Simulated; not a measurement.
# Screened interactions in ReCl2 (1T sheet)

Aim: U, U′ and J for the Re t2g shell of ReCl2 (1T sheet).

Calculated with an electronic-structure code; non-magnetic LDA, then constrained RPA, plane waves, PAW.

### 1. The starting structure

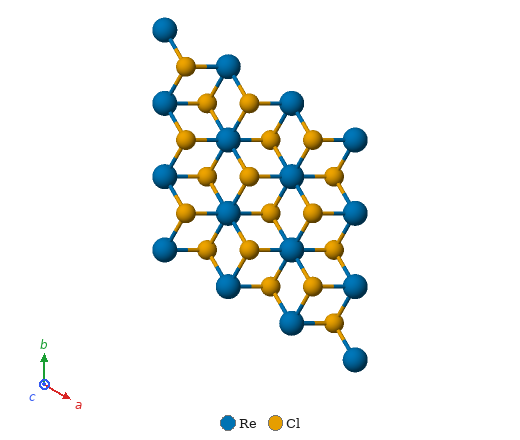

The cell as given, from above (rhenium blue, chlorine orange). 3×3×1 cells are drawn. Some periodic images of atoms are drawn too.

The cell holds 3 atoms: 1 Re and 2 Cl. Cell: a = 3.595 Å, b = 3.595 Å, c = 30.112 Å, α = 90.0°, β = 90.0°, γ = 120.0°. Vacuum lies along c.

The structure was relaxed with LDA. The structure was generated from a model, not taken from a measurement. The runs that relaxed it are not among those shown. The program's search for lower electronic states was switched off, so nothing shows that the state found is the lowest. Spin-orbit coupling is left out unless a step names it. The default PAW set here is soft_2. Its files were made with PBE. The Coulomb interaction is cut off across the vacuum.

### 2. LDA bands and orbital weights

This step: DFT, LDA, plane waves, PAW.

Contents of input.yaml:

```yaml
crystal:
  lattice:
    - [2.54202218, -2.54202218, 0.0]
    - [-2.54202218, 0.0, -2.54202218]
    - [17.38503569, 17.38503569, -17.38503569]
  atoms:
    - { symbol: Re, position: [0.0, 0.0, 0.3180797022] }
    - { symbol: Cl, position: [0.3333333333, 0.6666666667, 0.3563615235] }
    - { symbol: Cl, position: [0.6666666667, 0.3333333333, 0.2797978809] }
  periodic: [true, true, false]
kpoints:
  mp_grid: { grid: [6, 6, 1] }
  band_path:
    path:
      - [0.0, 0.0, 0.0]
      - [0.5, 0.0, 0.0]
      - [0.33333333, 0.33333333, 0.0]
      - [0.0, 0.0, 0.0]
    npoints: 10
hamiltonian:
  xc: lda
scf:
  occupations: { method: gaussian, width: 0.08 }
  n_extra_bands: 19
  max_iter: 150
  lower_state_search: "off"
output:
  eigenvalues: true
  forces: true
  stress: true
  fatbands: true
  write_density: true
  write_potential: true
  elf: true
  volumetric_format: npy
```

On the command line:

```bash
> dft run input.yaml --threads 8 --pin off --max-ram 14745MiB --backend cpu --events-out ev --progress --plain --runs-dir out
```

Numbers of over 12 decimals in the logs are rounded to 6 here.

What it wrote:

```text
scf.n_extra_bands = 19 over 15 filled bands (N_el = 29.0): the run solves 34 bands
Engine: dft, aarch64-unknown-linux-gnu
Pseudopotentials: kind: paw
Pseudopotential: Re, paw, valence charge 15, recommended cutoff 420 eV (normal), Re.paw
Pseudopotential: Cl, paw, valence charge 7, recommended cutoff 420 eV (normal), Cl.paw
Functional definition: SPW92
  exchange = slater_x
  correlation = pw_c
Crystal: 3 atoms, lattice volume = 337.020 Å³
Basis set: ecut = 420 eV, 6497 PW (Γ)
Bands: 34, of which v1, the nominal top of the filled ones, is band 15 counted from 1 (14 counted from 0)
Symmetry: 12 space group operations
Space group: P-3m1 (ITA 164), of the structure as read, at distance tolerance 7.0e-5 Å
k-points: 7 of 36
Non-local potential: Re, projectors of the file, l = 0: 3, l = 1: 2, l = 2: 2, l = 3: 1
Non-local potential: Cl, projectors of the file, l = 0: 2, l = 1: 2, l = 2: 2
PAW form: soft (Blöchl's): semilocal exchange-correlation on the pseudo side does not see the compensation charge
PAW frozen core: Re, regenerated for the run's functional, and the local potential with it (the file was generated under x = pbe(κ = 0.804, μ = 0.219515), c = pbe(β = 0.066725))
PAW frozen core: Cl, regenerated for the run's functional, and the local potential with it (the file was generated under x = pbe(κ = 0.804, μ = 0.219515), c = pbe(β = 0.066725))
PAW one-centre angular grid: Re, 590 points (default); XC on 64 Gauss nodes
PAW one-centre angular grid: Cl, 110 points (default); XC on 64 Gauss nodes
Initial density: superposition of atomic densities (neutral atoms: chi_scale 0, normalization atom), corrected by the library's trained network
Initial wavefunctions: pseudopotential atomic-orbital guess
Functional: x = slater, c = lda
SCF iter   1: F=—  HF=-12695.006409 eV  |F-HF|=—  |Δ(HF+E_count)|=         —  Δρ=1.00e-2  dr2=2.61e-1  ethr=1.77e-3  ⟨swp⟩=11.6  Hψ=1904  notcnv=0  defer=51
preconditioner: auto → LDOS  [insulator: Δε(μ)=0.129 eV  Ē_g=14.404 eV  σ=0.080 eV  W_gap=0.72  n_scr=16 (ndim 8)  ℏωp=9.3 eV  f_vac=0.807  D(μ)=1.57/eV (n_scr^D=8)  ε∞_Penn≈1.4  β→1.0]
SCF iter   2: F=—  HF=-12695.128854 eV  |F-HF|=—  |Δ(HF+E_count)|=   1.22e-1  Δρ=1.82e-2  dr2=9.94e-1  ethr=8.98e-4  ⟨swp⟩=3.4  Hψ=514  notcnv=0  defer=88  recentre
SCF iter   3: F=—  HF=-12694.937294 eV  |F-HF|=—  |Δ(HF+E_count)|=   1.92e-1  Δρ=3.20e-3  dr2=2.52e-2  ethr=8.98e-4  ⟨swp⟩=2.7  Hψ=345  notcnv=0  defer=88
SCF iter   4: F=—  HF=-12694.932536 eV  |F-HF|=—  |Δ(HF+E_count)|=   4.76e-3  Δρ=6.21e-4  dr2=1.19e-3  ethr=8.68e-5  ⟨swp⟩=2.9  Hψ=410  notcnv=0  defer=87
SCF iter   5: F=—  HF=-12694.932456 eV  |F-HF|=—  |Δ(HF+E_count)|=   8.01e-5  Δρ=4.76e-4  dr2=6.69e-4  ethr=4.10e-6  ⟨swp⟩=2.4  Hψ=277  notcnv=0  defer=87
SCF iter   6: F=—  HF=-12694.932353 eV  |F-HF|=—  |Δ(HF+E_count)|=   1.04e-4  Δρ=8.99e-5  dr2=3.09e-5  ethr=2.31e-6  ⟨swp⟩=2.1  Hψ=188  notcnv=0  defer=87
SCF iter   7: F=—  HF=-12694.932470 eV  |F-HF|=—  |Δ(HF+E_count)|=   1.17e-4  Δρ=3.39e-5  dr2=6.57e-6  ethr=1.07e-7  ⟨swp⟩=2.9  Hψ=310  notcnv=0  defer=87
SCF iter   8: F=—  HF=-12694.932471 eV  |F-HF|=—  |Δ(HF+E_count)|=   1.42e-6  Δρ=1.54e-5  dr2=5.78e-7  ethr=2.27e-8  ⟨swp⟩=2.6  Hψ=262  notcnv=0  defer=87
SCF iter   9: F=-12694.932471 eV  HF=-12694.932471 eV  |F-HF|=2.90e-8  |Δ(HF+E_count)|=   9.88e-8  Δρ=3.66e-6  dr2=5.43e-8  ethr=3.45e-10  ⟨swp⟩=40.0  Hψ=3108  notcnv=0
SCF 1 converged in 9 iterations: F = -12694.932471 eV  dr2 = 5.43e-8
  greatest PAW one-centre occupation: 0.999 electrons in one spin orbital (limit 2), on the Re atom at site 0 (counted from 0), in its partial waves of l = 0
NSCF: frozen V_eff on 31 k-points
WARN: The output density's exchange-correlation potential varies sharply where the density is thin. Do not read a vacuum level from v_tot or v_xc, or from such a field of the output density. On a cell that repeats whose density bears no net charge and no dipole along the vacuum's axis use v_es (v_loc + v_h of the components); under efield.dipole_correction with no amplitude use v_es + v_field, which holds any externa [...]
SCF converged after 9 iterations
Free energy (F): -12694.932471 eV
Harris-Foulkes:  -12694.932471 eV  (|F-HF|=2.90e-8)
Internal energy: -12694.913964 eV  (E = F + TS)
E sigma→0 (E₀):  -12694.923217 eV
Entropy (-TS):   -0.018507 eV (-6.169 meV/atom)
Fermi energy:    -4.236417 eV
--- Per-component energies (eV) ---
  E_band       = -684.962217
  E_kinetic    = 868.841981
  E_local      = -45413.872868  (includes V_loc(G=0)·N_el)
  E_nonlocal   = 119.036036
  E_hartree    = 22216.558927
  E_xc         = -611.362128
  E_vxc        = -546.103971  (∫ρ·V_xc dr)
  E_paw        = -9653.763936  (= ΣΔE_a)
  E_vpaw       = -146.001055  (= ΣTr[D̂ρ^β])
  E_aug_tail   = 0.000115  (compensation charges beyond the density's cutoff)
  E_ewald      = 19778.947850
  E_core_change = 0.700060  (= ΣΔE_core)
  E_smearing   = -0.018507  (= −TS)
  E_closure    = -0.000000  (closes the sum)
  Σ components = -12694.932471   (vs F -12694.932471, Δ=0.00e0)
--- Forces (eV/Å), atoms counted from 1 ---
  atom   1  Re    -0.00000000     0.00000000     0.00000000
  atom   2  Cl     0.01607747     0.01607747    -0.01607747
  atom   3  Cl    -0.01607747    -0.01607747     0.01607747
  max |Σ_I F_I| component: 3.47e-18 eV/Å
--- 2D stress c σ (N/m, compression-positive) ---
       -0.003985       0.001992      -0.001992
        0.001992      -0.003985      -0.001992
       -0.001992      -0.001992      -0.003985
  P = ½ c Tr σ = -0.0060 N/m
--- Band table (eV; the first three rows and the last of 7) ---
  k-point 0: bands = [... 11 lower, -8.8483, -5.6818, -5.6818, -4.4835, -1.6168 (-1.6168°), -1.6168 (-1.6168°), -1.4273 (-1.4273°), -0.5710 (-0.5714°), ... 15 higher]
  k-point 1: bands = [... 11 lower, -8.6930, -5.5499, -5.0780, -4.1660, -2.5781, -1.8952, -0.7246 (-0.7246°), -0.0096 (-0.0113°), ... 15 higher]
  k-point 2: bands = [... 11 lower, -8.9014, -5.6288, -4.4142, -4.2138, -2.3537, -1.8911, -0.0958 (-0.0958°), 0.8919 (0.8918°), ... 15 higher]
  k-point 6: bands = [... 11 lower, -9.8826, -5.3543, -4.2187, -4.2187, -2.0586, -2.0586, 1.4631, 2.3039, ... 15 higher]
  ° read free of the cell's end (the report's vacuum.weakly_bound_levels)
  °? not known for the slab's own: over its row's bound_up_to_ev there, or no deeper under its free states than its continued_xc_part_ev in size
```

Wall time 3.2 s (8 threads of Arm Neoverse V2, shared host); peak memory 0.71 GiB.

The electronic bands at the labelled points (eV, zero at the Fermi level):

| point | band 12 | band 13 | band 14 | band 15 | band 16 | band 17 | band 18 | band 19 |
| --- | --- | --- | --- | --- | --- | --- | --- | --- |
| Γ | -4.61 | -1.45 | -1.45 | -0.25 | 2.62 | 2.62 | 2.81 | 3.67 |
| M | -5.13 | -1.45 | -0.39 | -0.09 | 2.64 | 2.80 | 4.52 | 4.65 |
| K | -5.65 | -1.12 | 0.02 | 0.02 | 2.18 | 2.18 | 5.70 | 6.54 |
| Γ | -4.61 | -1.45 | -1.45 | -0.25 | 2.62 | 2.62 | 2.81 | 3.67 |

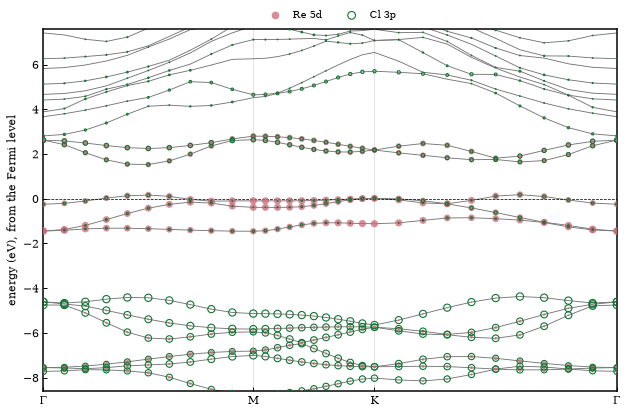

Electronic bands along the path; dots are coloured as in the legend, and their area grows with the weight.

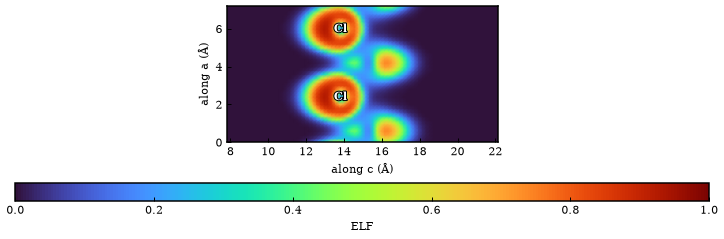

ELF in the ca plane at fractional y = 0.333, with atoms of Cl within 0.2 Å of it. It is the smooth field of the valence electrons, not physical close to the nuclei. The far vacuum is left out of the map.

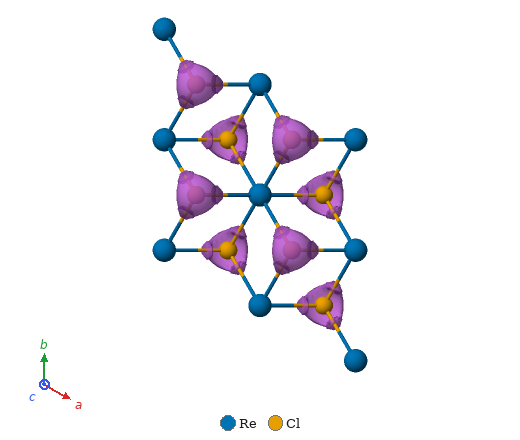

Surface of ELF = 0.85. 2×2×1 cells are drawn.

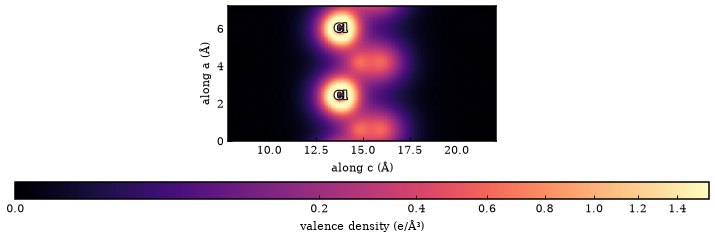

Valence density in the ca plane at fractional y = 0.333, with atoms of Cl within 0.2 Å of it. It is the smooth field of the valence electrons, not physical close to the nuclei. The colour scale is stretched toward low values. The far vacuum is left out of the map.

### 3. Constrained RPA: Re t2g, bands v3 to v1, 6×6×1 mesh, medium accuracy

Constrained RPA screens the interaction with every transition except those inside the target bands, which a later many-body model would treat itself.

This step: constrained RPA on LDA, plane waves, PAW.

input.yaml, the sections that differ from step 2:

```yaml
kpoints:
  mp_grid: { grid: [6, 6, 1] }
output:
  crpa:
    kmesh: [6, 6, 1]
    target_bands: [v3, v1]
    projections: [{ species: Re, l: d, shell: 5, orbitals: [dxz, dyz, dxy] }]
  local_orbitals:
    kmesh: [12, 12, 1]
    orbitals: [{ species: Re, l: d, shell: 5, orbitals: [dxz, dyz, dxy] }]
    window: { bands: [v3, v1] }
    seedname: lo
# crystal, hamiltonian, scf: as in step 2
```

What it wrote:

```text
[...]
Crystal: 3 atoms, lattice volume = 337.020 Å³
Basis set: ecut = 420 eV, 6497 PW (Γ)
Bands: 34, of which v1, the nominal top of the filled ones, is band 15 counted from 1 (14 counted from 0)
Symmetry: 12 space group operations
[...]
k-points: 7 of 36
[...]
SCF iter   1: F=—  HF=-12695.006517 eV  |F-HF|=—  |Δ(HF+E_count)|=         —  Δρ=1.00e-2  dr2=2.61e-1  ethr=1.77e-3  ⟨swp⟩=11.6  Hψ=1904  notcnv=0  defer=51
[...]
SCF iter   9: F=-12694.932471 eV  HF=-12694.932471 eV  |F-HF|=3.29e-8  |Δ(HF+E_count)|=   8.07e-8  Δρ=3.72e-6  dr2=5.79e-8  ethr=3.45e-10  ⟨swp⟩=29.3  Hψ=2147  notcnv=0
SCF 1 converged in 9 iterations: F = -12694.932471 eV  dr2 = 5.79e-8
[...]
NSCF: frozen V_eff on 22 k-points
[...]
cRPA screening: q 1/36
cRPA screening: q 2/36
cRPA screening: q 8/36 (q-point 3)
cRPA screening: q 14/36 (q-point 4)
cRPA screening: q 17/36 (q-point 8)
cRPA screening: q 23/36 (q-point 9)
cRPA screening: q 35/36 (q-point 15)
SCF converged after 9 iterations
Free energy (F): -12694.932471 eV
[...]
Internal energy: -12694.913964 eV  (E = F + TS)
E sigma→0 (E₀):  -12694.923217 eV
Entropy (-TS):   -0.018508 eV (-6.169 meV/atom)
Fermi energy:    -4.236413 eV
[...]
--- Band table (eV; the first three rows and the last of 7) ---
  k-point 0: bands = [... 11 lower, -8.8483, -5.6818, -5.6818, -4.4835, -1.6168, -1.6168, -1.4273, -0.5710, ... 15 higher]
  k-point 1: bands = [... 11 lower, -8.6930, -5.5499, -5.0780, -4.1660, -2.5781, -1.8952, -0.7246, -0.0096, ... 15 higher]
  k-point 2: bands = [... 11 lower, -8.9014, -5.6288, -4.4142, -4.2138, -2.3537, -1.8911, -0.0958, 0.8919, ... 15 higher]
  k-point 6: bands = [... 11 lower, -9.8826, -5.3542, -4.2187, -4.2187, -2.0585, -2.0585, 1.4631, 2.3039, ... 15 higher]
  the weakly bound empty levels are not read free of the cell's end (no_gap_told)
--- cRPA (band scheme, projected local orbitals): target bands 13..15 (1-based), 3 Wannier function(s), 6×6×1 mesh, 30 bands' worth read of 35 solved, ecut_chi 136.0 eV, v(q+G=0) probe_charge, pair densities all_electron ---
  χ-basis size per q: N_G = 1197..1254
  window electrons = 5.0000, filled by tetrahedron_uncorrected; constrained ε̄⁻¹(q = 0, 0) head = 0.636543; min gauge Gram eig = 0.6606
  Kanamori averages over each shell's own Wannier functions (sites counted from 0, functions from 1):
    Site 0, 5D, 3 of 5 d orbitals (Wannier functions 1, 2, 3; wannier90's mr 2, 3, 5):
      screened: U = 3.0297 eV, U' = 2.4419 eV, J = 0.2618 eV
      screened, to within: U = 8.7e-3 eV, U' = 8.7e-3 eV, J = 6.0e-4 eV
      bare: V = 10.6809 eV, V' = 9.8129 eV, J = 0.3914 eV
  Hermiticity witness max|P − P†| over intra, direct and exchange elements: 1.42e-14 eV (screened), 1.82e-17 eV (bare)
  Reality witness max|Im| over intra, direct and exchange elements: 5.11e-16 eV (screened), 4.14e-17 eV (bare)
```

Run time: 54 s. Hardware: 8 threads; peak memory 2.6 GiB; 6.6 min of CPU time.

This step gave:

* U: 3.030 eV
* U prime (inter-orbital): 2.442 eV
* J: 0.2618 eV
* bare V: 10.68 eV
* bare J: 0.3914 eV
* stated bound on U: 0.008642 eV
* U over bare V: 0.2837
* electrons in the window: 5.000
* head of the constrained inverse dielectric matrix: 0.6365
* least eigenvalue of the projection's overlap: 0.6606
* target functions: 3
* bands in the sums: 30
* r.m.s. miss of the model bands: 1.46e-4 eV
* width of the target bands: 1.636 eV
* weight of the projected orbitals in the window: 0.8558

On the Re t2g shell, screening brings the on-site interaction from 10.7 eV down to U = 3.03 eV.

Kanamori averages over each shell's functions. Crpa shells, by row:

| site | element | shell | orbitals | U (eV) | U' (eV) | J (eV) | bare V (eV) | bare V' (eV) | bare J (eV) | bound on U (eV) |
| --- | --- | --- | --- | --- | --- | --- | --- | --- | --- | --- |
| 1 | Re | 5D | 3 | 3.03 | 2.442 | 0.2618 | 10.68 | 9.813 | 0.3914 | 0.008642 |

Density-density elements U_iijj, eV. U matrix, by row:

| orbital | Re1 dxz | Re1 dyz | Re1 dxy |
| --- | --- | --- | --- |
| Re1 dxz | 3.03 | 2.442 | 2.442 |
| Re1 dyz | 2.442 | 3.03 | 2.442 |
| Re1 dxy | 2.442 | 2.442 | 3.03 |

Exchange elements U_ijji, eV. J matrix, by row:

| orbital | Re1 dxz | Re1 dyz | Re1 dxy |
| --- | --- | --- | --- |
| Re1 dxz | - | 0.262 | 0.262 |
| Re1 dyz | 0.262 | - | 0.262 |
| Re1 dxy | 0.262 | 0.262 | - |

Projected local orbitals of the target window. Electronic bands along the path, in eV, zero at the Fermi level; # counts the bands kept:

| point | #1 | #2 | #3 |
| --- | --- | --- | --- |
| Γ | -1.45 | -1.45 | -0.25 |
| M | -1.45 | -0.39 | -0.09 |
| K | -1.12 | 0.02 | 0.02 |
| Γ | -1.45 | -1.45 | -0.25 |

The same for Kohn-Sham, solved directly:

| point | #1 | #2 | #3 |
| --- | --- | --- | --- |
| Γ | -1.45 | -1.45 | -0.25 |
| M | -1.45 | -0.39 | -0.09 |
| K | -1.12 | 0.02 | 0.02 |
| Γ | -1.45 | -1.45 | -0.25 |

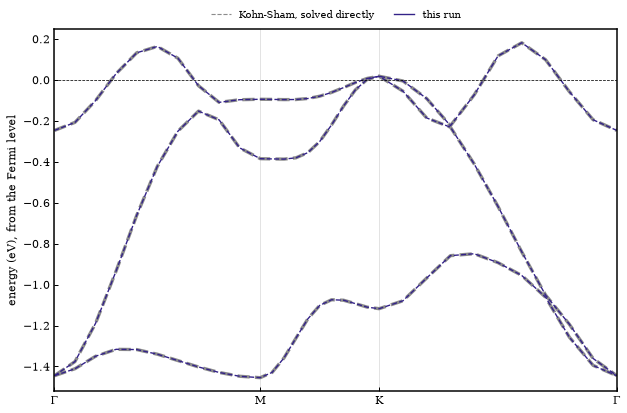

Electronic bands along the path; dashed: Kohn-Sham, solved directly.

Onsite levels, by row:

| orbital | level less Fermi level (eV) |
| --- | --- |
| Re1 dxz | -0.5419 |
| Re1 dyz | -0.5419 |
| Re1 dxy | -0.5419 |

Largest distinct elements between sites. Hoppings, by row:

| from | to | cell | distance (Å) | t (eV) |
| --- | --- | --- | --- | --- |
| Re1 dxy | Re1 dxy | -1 0 0 | 3.595 | -0.2522 |
| Re1 dxz | Re1 dxz | 0 2 0 | 7.19 | -0.1079 |
| Re1 dxz | Re1 dyz | -1 0 0 | 3.595 | 0.1028 |
| Re1 dxz | Re1 dyz | 0 1 0 | 3.595 | 0.0712 |
| Re1 dxy | Re1 dxy | -1 -1 0 | 3.595 | 0.0696 |
| Re1 dxz | Re1 dxy | -1 1 0 | 6.227 | 0.06 |
| Re1 dxy | Re1 dxy | -1 1 0 | 6.227 | -0.0132 |
| Re1 dxz | Re1 dxy | 0 -2 0 | 7.19 | -0.011 |
| Re1 dyz | Re1 dxz | -2 0 0 | 7.19 | -0.0061 |
| Re1 dxy | Re1 dxy | 0 -2 0 | 7.19 | 0.0044 |
| Re1 dyz | Re1 dyz | -3 -2 0 | 9.511 | -0.004 |
| Re1 dxz | Re1 dxy | 3 3 0 | 10.79 | 0.0032 |

[end of part 1 of 3]

[Paths, hosts, dates, memory and timing lines, banners, echoed tables and standing remarks are left out of the program output.]

[Logs are printed without paths, hosts, clocks, repeated set-up lines and the standing remarks that a program may print on its own settings, such as how far it seeks lower states.]

[Runs of the session that timed out or met a known fault of the program may be left out.]

[Hosts, paths, dates, database ids (printed as entryN), source tags and the programs' standing remarks are cut or masked in the printed files.]
